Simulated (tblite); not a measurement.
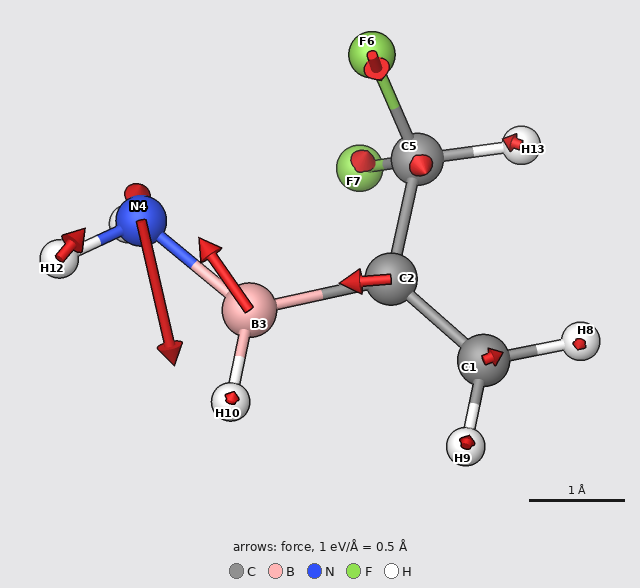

Starting geometry of C$_{3}$H$_{6}$BF$_{2}$N with the computed forces as red arrows. A ball-and-stick model, seen at a tilt.

Method: tblite 0.8.0, GFN2-xTB geometry optimisation, gas phase. 

> Is this structure relaxed? If not, where do the atoms go?

It isn't relaxed: the largest force vector, on the N atom, is 3.32 eV/Å. The final displacements follow the starting forces only in part (cosine between the two patterns 0.47). The energy falls by 21.9 kcal/mol in 77 geometry steps. The atom that moves furthest after the best rigid fit is an H atom (0.80 Å). Largest moves by element: H 0.80 Å, N 0.26 Å, F 0.16 Å, C 0.13 Å, B 0.11 Å. Some distances before and after: B–N 1.510 → 1.375 Å, H–N 1.056 → 1.007 Å, H–N 1.036 → 1.006 Å, C–C 1.523 → 1.506 Å. Among the angles between lasting bonds that change: B–N–H 106.6° → 123.8°, B–N–H 107.7° → 123.8°, H–N–H 106.2° → 112.4°. Cost: 0.55 s on 1 thread of Intel(R) Xeon(R) Platinum 8259CL CPU @ 2.50GHz, on a shared host.
